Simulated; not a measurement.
Input file:

```
crystal:
  lattice:
    - [-1.8601090756, 1.8601090756, 3.4711216182]
    - [1.8601090756, -1.8601090756, 3.4711216182]
    - [1.8601090756, 1.8601090756, -3.4711216182]
  atoms:
    - { symbol: Ir, position: [0.2028171358, 0.2028171358, 0.0] }
    - { symbol: Ir, position: [0.7971828642, 0.7971828642, 0.0] }
    - { symbol: C, position: [0.5, 0.0, 0.5] }
    - { symbol: C, position: [0.0, 0.5, 0.5] }
    - { symbol: C, position: [0.5, 0.5, 0.0] }
basis:
  ecutwfc: 420
kpoints:
  mp_grid: { grid: [14, 14, 14] }
hamiltonian:
  xc: pbe
scf:
  occupations: { method: gaussian, width: 0.1 }
output:
  forces: true
  stress: true
  eigenvalues: true
  write_density: true
  write_potential: true
  elf: true
  volumetric_format: npy
relax:
  adjacent_minimum: "off"
  f_tol: 0.01
  max_steps: 80
  cell: { stress_tol: 0.05 }
```

Run with:

```sh
dft run input.yaml --threads 1 --pin off --max-ram 2560MiB --backend cpu --events-out ev --progress --plain --runs-dir out
```

Below, planes, directions and counts refer to the conventional cell (a = 3.72 Å, b = 3.72 Å, c = 6.96 Å, α = 90.00°, β = 90.00°, γ = 90.00°).

The fields are those of the relaxed geometry.

Space group I4/mmm; a structure generated by program, which may or may not match a known phase; computed without spin polarisation.

These are results of DFT PBE, scalar-relativistic, plane waves, PAW, not measurements.

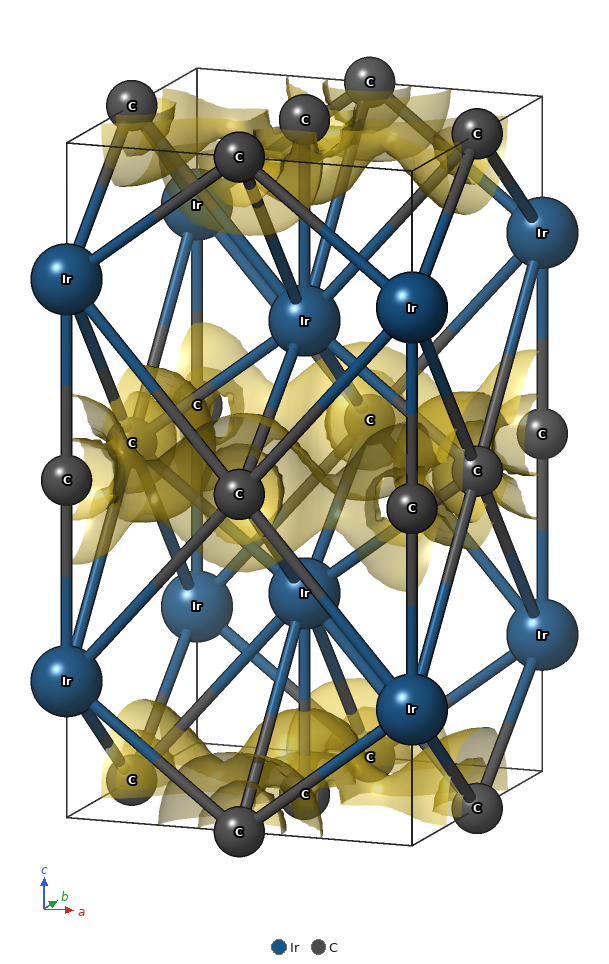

Ir2C3. Isosurface of the ELF at 0.65 (yellow), seen slightly off an axis. Core shells and regions of very low density are left out. Sticks mark near contacts.

Core electrons are frozen (PAW), and the valence fields are smoothed inside the atomic spheres.

Question: Describe the localisation domains.

Answer: At this value the surface marks out sheets that run through the cell in two directions, counted in one cell of 10 atoms. Any copies at cell faces, edges or corners count once.

Values along some short contacts:
Ir–C (2.07 Å): the ELF peaks at about 0.85 in the valence shell of C, 0.6 Å from its nucleus, and is about 0.40 at the midpoint. Ir–C (2.33 Å): the ELF peaks at about 0.80 in the valence shell of C, 0.7 Å from its nucleus, and drops to about 0.35 between the two atoms.

Run time: the PBE cell relaxation behind this (5 atoms in its input) took 80 s of wall time on one thread of Arm Neoverse V2, with a peak memory of 0.53 GiB. The host was shared with other jobs. The program was a development build.
